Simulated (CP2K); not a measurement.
# NEXAFS of methyl vinyl ketone from linear-response TDDFT, part 2 of 2

Where do the core excitations of methyl vinyl ketone lie (C K edge), and which settings decide that?

CP2K 2026.2; core excitations of methyl vinyl ketone by linear-response TDDFT with core-valence separation.

So far. Step 2 (Geometry): The optimisation converged. Bond lengths (Å): C1–C2 1.340, C2–C3 1.496, C3–C4 1.513, C3–O5 1.231, C–H 1.089 to 1.101.

## (4) GW2X correction, C K edge

Level of this step: core excitations by linear-response TDDFT with core-valence separation, all-electron GAPW, PBEh(45%), GW2X correction of the core level (CP2K).

Changed: GW2X switched on. The orbitals of the earlier run with this functional and basis are copied in, so most of the SCF is skipped.

Input file run.inp:

```
&GLOBAL
  PROJECT mol
  RUN_TYPE ENERGY
  PRINT_LEVEL LOW
  PREFERRED_DIAG_LIBRARY SCALAPACK
&END GLOBAL
&FORCE_EVAL
  &DFT
    BASIS_SET_FILE_NAME EMSL_BASIS_SETS
    POTENTIAL_FILE_NAME POTENTIAL
    AUTO_BASIS RI_XAS MEDIUM
    CHARGE 0
    &MGRID
      CUTOFF 300
      REL_CUTOFF 50
      NGRIDS 5
    &END MGRID
    &QS
      METHOD GAPW
    &END QS
    &POISSON
      PERIODIC NONE
      PSOLVER WAVELET
    &END POISSON
    &SCF
      SCF_GUESS RESTART
      EPS_SCF 1.0E-07
      MAX_SCF 60
    &END SCF
    &XC
      &XC_FUNCTIONAL
        &HYB_GGA_XC_PBEH
          _BETA 0.45
        &END HYB_GGA_XC_PBEH
      &END XC_FUNCTIONAL
      &HF
        FRACTION 0.45
        &MEMORY
          MAX_MEMORY 3600
        &END MEMORY
      &END HF
    &END XC
    &XAS_TDP
      &DONOR_STATES
        DEFINE_EXCITED BY_INDEX
        ATOM_LIST 1 2 3 4
        STATE_TYPES 1s 1s 1s 1s
        N_SEARCH 5
        LOCALIZE
      &END DONOR_STATES
      TAMM_DANCOFF T
      N_EXCITED 30
      GRID C 150 200
      &KERNEL
        RI_REGION 3
        &XC_FUNCTIONAL
          &HYB_GGA_XC_PBEH
            _BETA 0.45
          &END HYB_GGA_XC_PBEH
        &END XC_FUNCTIONAL
        &EXACT_EXCHANGE
          FRACTION 0.45
        &END EXACT_EXCHANGE
      &END KERNEL
      &GW2X
      &END GW2X
    &END XAS_TDP
    &LOCALIZE
    &END LOCALIZE
  &END DFT
  &SUBSYS
    &CELL
      ABC 14 14 14
      PERIODIC NONE
    &END CELL
    &TOPOLOGY
      &CENTER_COORDINATES
      &END CENTER_COORDINATES
    &END TOPOLOGY
    &COORD
      C    -2.022864   -0.076042    0.358002
      C    -0.835237   -0.178824   -0.252942
      C     0.430857    0.248108    0.419198
      C     1.710401    0.024208   -0.357168
      O     0.432767    0.750480    1.542965
      H    -2.077602    0.330871    1.369132
      H    -2.947353   -0.389775   -0.125515
      H    -0.757783   -0.587440   -1.263113
      H     1.833841   -1.047351   -0.578767
      H     2.569842    0.384785    0.216232
      H     1.663131    0.540981   -1.328026
    &END COORD
    &KIND C
      BASIS_SET aug-cc-pVDZ
      POTENTIAL ALL
    &END KIND
    &KIND O
      BASIS_SET aug-cc-pVDZ
      POTENTIAL ALL
    &END KIND
    &KIND H
      BASIS_SET aug-cc-pVDZ
      POTENTIAL ALL
    &END KIND
  &END SUBSYS
&END FORCE_EVAL
```

Launch:

```bash
> OMP_NUM_THREADS=2 cp2k.psmp -i run.inp -o run.out
```

Numbers of over 12 decimals in the logs are rounded to 6 here.

Output:

```text
 [... SCF ...]
 Total energy:                                              -231.007910
 [...]
  # Start of calculations for donor state of type 1s for atom   2 of kind C
    The following localized MO(s) have been associated with the donor state(s)
    based on the overlap with the components of a minimal STO basis:
                                             Spin   MO index     overlap(sum)
                                                1          4          0.98598
    The next best overlap for spin 1 is 0.00000 for MO with index    1
    Mulliken population analysis retricted to the associated MO(s) yields:
                                                  Spin  MO index     charge
                                                     1         4      0.985
    - GW2X correction for donor MO with spin  1 and MO index    4:
                             iteration                convergence (eV)
                                     1                       11.267282
                                     2                        1.806312
                                     3                        0.019549
                                     4                        0.000002
      Final GW2X shift for this donor MO (eV):   6.013794
    Calculations done:
    First singlet XAS excitation energy (eV):                286.616791
    Ionization potentials for XPS (GW2X):                    292.423307
  # Start of calculations for donor state of type 1s for atom   3 of kind C
    The following localized MO(s) have been associated with the donor state(s)
    based on the overlap with the components of a minimal STO basis:
                                             Spin   MO index     overlap(sum)
                                                1          2          0.99061
    The next best overlap for spin 1 is 0.00000 for MO with index    1
    Mulliken population analysis retricted to the associated MO(s) yields:
                                                  Spin  MO index     charge
                                                     1         2      0.990
    - GW2X correction for donor MO with spin  1 and MO index    2:
                             iteration                convergence (eV)
[...]
Final GW2X shift for this donor MO (eV):   6.520943
    Calculations done:
    First singlet XAS excitation energy (eV):                288.240102
    Ionization potentials for XPS (GW2X):                    295.118842
  # Computing the RI 3-center Exchange integrals for batch    2(/   2) of 2 atoms of kind: C
  # Start of calculations for donor state of type 1s for atom   1 of kind C
    The following localized MO(s) have been associated with the donor state(s)
    based on the overlap with the components of a minimal STO basis:
                                             Spin   MO index     overlap(sum)
                                                1          3          0.98702
    The next best overlap for spin 1 is 0.00000 for MO with index    1
    Mulliken population analysis retricted to the associated MO(s) yields:
                                                  Spin  MO index     charge
                                                     1         3      0.986
    - GW2X correction for donor MO with spin  1 and MO index    3:
                             iteration                convergence (eV)
[...]
Final GW2X shift for this donor MO (eV):   6.193052
    Calculations done:
    First singlet XAS excitation energy (eV):                286.313554
    Ionization potentials for XPS (GW2X):                    292.774155
  # Start of calculations for donor state of type 1s for atom   4 of kind C
    The following localized MO(s) have been associated with the donor state(s)
    based on the overlap with the components of a minimal STO basis:
                                             Spin   MO index     overlap(sum)
                                                1          5          0.98983
    The next best overlap for spin 1 is 0.00000 for MO with index    1
    Mulliken population analysis retricted to the associated MO(s) yields:
                                                  Spin  MO index     charge
                                                     1         5      0.989
    - GW2X correction for donor MO with spin  1 and MO index    5:
                             iteration                convergence (eV)
[...]
2                        1.340962
                                     3                        0.009069
      Final GW2X shift for this donor MO (eV):   6.436495
    Calculations done:
    First singlet XAS excitation energy (eV):                288.662378
    Ionization potentials for XPS (GW2X):                    292.528885
  !===========================================================================!
  !     End of TDDFPT driven X-rays absorption spectroscopy calculations      !
  !===========================================================================!
 ENERGY| Total FORCE_EVAL ( QS ) energy [hartree]           -229.821689
```

Run time: 34 s. Hardware: 2 threads of Arm Neoverse V1, shared host; peak memory 2 GiB; 60 s of CPU time.

The closing ENERGY line (-229.822 Ha) differs from the SCF total energy (-231.008 Ha); it is printed after the GW2X step and isn't used here.

Against PBEh(45%) in aug-cc-pVDZ, the leading lines move by +6.19 eV (C1, to 286.31), +6.02 eV (C2, to 286.62), +6.52 eV (C3, to 288.24) and +6.44 eV (C4, to 290.83).

```
atom  GW2X shift (eV)  core ionisation energy (eV)  leading line (eV)  term value (eV)
  C1             6.19                       292.77             286.31             6.46
  C2             6.01                       292.42             286.62             5.80
  C3             6.52                       295.12             288.24             6.88
  C4             6.44                       292.53             290.83             1.70
```

## (5) Another basis, C K edge

Changed: basis from aug-cc-pVDZ to 6-31G*.

Input file run.inp:

```
&GLOBAL
  PROJECT mol
  RUN_TYPE ENERGY
  PRINT_LEVEL LOW
  PREFERRED_DIAG_LIBRARY SCALAPACK
&END GLOBAL
&FORCE_EVAL
  &DFT
    BASIS_SET_FILE_NAME EMSL_BASIS_SETS
    POTENTIAL_FILE_NAME POTENTIAL
    AUTO_BASIS RI_XAS MEDIUM
    CHARGE 0
    &MGRID
      CUTOFF 300
      REL_CUTOFF 50
      NGRIDS 5
    &END MGRID
    &QS
      METHOD GAPW
    &END QS
    &POISSON
      PERIODIC NONE
      PSOLVER WAVELET
    &END POISSON
    &SCF
      SCF_GUESS ATOMIC
      EPS_SCF 1.0E-07
      MAX_SCF 60
    &END SCF
    &XC
      &XC_FUNCTIONAL
        &HYB_GGA_XC_PBEH
          _BETA 0.45
        &END HYB_GGA_XC_PBEH
      &END XC_FUNCTIONAL
      &HF
        FRACTION 0.45
        &MEMORY
          MAX_MEMORY 3600
        &END MEMORY
      &END HF
    &END XC
    &XAS_TDP
      &DONOR_STATES
        DEFINE_EXCITED BY_INDEX
        ATOM_LIST 1 2 3 4
        STATE_TYPES 1s 1s 1s 1s
        N_SEARCH 5
        LOCALIZE
      &END DONOR_STATES
      TAMM_DANCOFF T
      N_EXCITED 30
      GRID C 150 200
      &KERNEL
        RI_REGION 3
        &XC_FUNCTIONAL
          &HYB_GGA_XC_PBEH
            _BETA 0.45
          &END HYB_GGA_XC_PBEH
        &END XC_FUNCTIONAL
        &EXACT_EXCHANGE
          FRACTION 0.45
        &END EXACT_EXCHANGE
      &END KERNEL
    &END XAS_TDP
    &LOCALIZE
    &END LOCALIZE
  &END DFT
  &SUBSYS
    &CELL
      ABC 14 14 14
      PERIODIC NONE
    &END CELL
    &TOPOLOGY
      &CENTER_COORDINATES
      &END CENTER_COORDINATES
    &END TOPOLOGY
    &COORD
      C    -2.022864   -0.076042    0.358002
      C    -0.835237   -0.178824   -0.252942
      C     0.430857    0.248108    0.419198
      C     1.710401    0.024208   -0.357168
      O     0.432767    0.750480    1.542965
      H    -2.077602    0.330871    1.369132
      H    -2.947353   -0.389775   -0.125515
      H    -0.757783   -0.587440   -1.263113
      H     1.833841   -1.047351   -0.578767
      H     2.569842    0.384785    0.216232
      H     1.663131    0.540981   -1.328026
    &END COORD
    &KIND C
      BASIS_SET 6-31G*
      POTENTIAL ALL
    &END KIND
    &KIND O
      BASIS_SET 6-31G*
      POTENTIAL ALL
    &END KIND
    &KIND H
      BASIS_SET 6-31G*
      POTENTIAL ALL
    &END KIND
  &END SUBSYS
&END FORCE_EVAL
```

Output:

```text
 [... SCF ...]
 Total energy:                                              -230.972636
 [...]
  # Start of calculations for donor state of type 1s for atom   2 of kind C
    The following localized MO(s) have been associated with the donor state(s)
    based on the overlap with the components of a minimal STO basis:
                                             Spin   MO index     overlap(sum)
                                                1          4          0.99765
[...]
Mulliken population analysis retricted to the associated MO(s) yields:
                                                  Spin  MO index     charge
                                                     1         5      0.998
    Calculations done:
    First singlet XAS excitation energy (eV):                282.297994
  !===========================================================================!
  !     End of TDDFPT driven X-rays absorption spectroscopy calculations      !
  !===========================================================================!
 ENERGY| Total FORCE_EVAL ( QS ) energy [hartree]           -230.972636
```

It took 48 s on 2 threads; peak memory 1.5 GiB; 74 s of CPU time.

Against PBEh(45%) in aug-cc-pVDZ, the leading lines move by -0.03 eV (C1, to 280.09), +0.04 eV (C2, to 280.64) and +0.05 eV (C3, to 281.77). For C4 the rule picks another line of the list in the two runs, so no shift is given. The next line of C1 over the strength cut lies 5.84 eV higher, against 4.45.

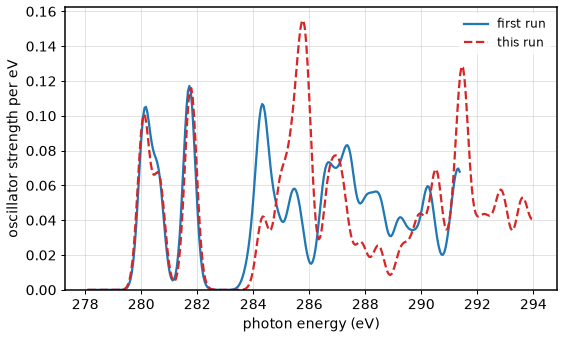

This run beside the first.

## (6) The C K edge level by level

| level | exact exchange (%) | C1 (eV) | C2 (eV) | C3 (eV) | C4 (eV) |
| --- | --- | --- | --- | --- | --- |
| PBEh(45%) | 45 | 280.12 | 280.60 | 281.72 | 284.39* |
| PBEh(45%) + GW2X | 45 | 286.31 | 286.62 | 288.24 | 290.83* |

Leading lines; a star marks one with a weaker line over the strength cut below it.

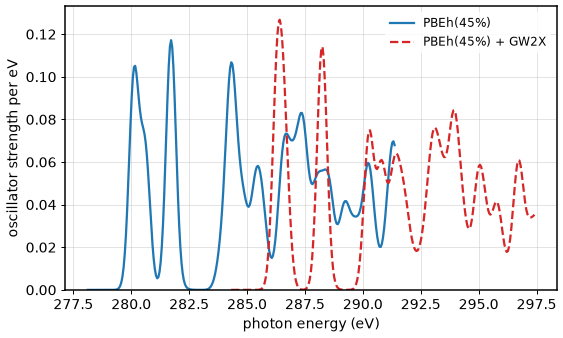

The spectrum at each level.

## (7) Outcome

```yaml
c_1s_ionisation_energy_pbeh_45_gw2x: C1 292.77, C2 292.42, C3 295.12 and C4 292.53 eV
c_k_edge_leading_lines_pbeh_45_gw2x: C1 286.31 eV, C2 286.62 eV, C3 288.24 eV and C4 290.83 eV
```

At PBEh(45%) + GW2X the leading lines run from C1 (bonded to C and 2 H) to C4 (bonded to C and 3 H) over 4.52 eV. Not shown: BHandHLYP + GW2X at the C K edge and BHandHLYP at the C K edge, which gave a spurious low root or one that runs against the share of exact exchange. Lines are vertical, at one geometry, with no vibrational structure. GW2X ionisation energies and lines can be off by 1 to 2 eV either way, and a good line position may hide errors that cancel. These values hold no scalar relativity, about 0.1 eV for C 1s. Rydberg lines, and the discretised continuum above threshold, depend on the basis and the box.

[Banner, clock and machine lines of the logs are left out without a mark of their own.]

[Logs are printed without paths, hosts, clocks, repeated set-up lines and the standing remarks that a program may print on its own settings, such as how far it seeks lower states.]

[Hosts, paths, dates, database ids (printed as entryN), source tags and the programs' standing remarks are cut or masked in the printed files.]
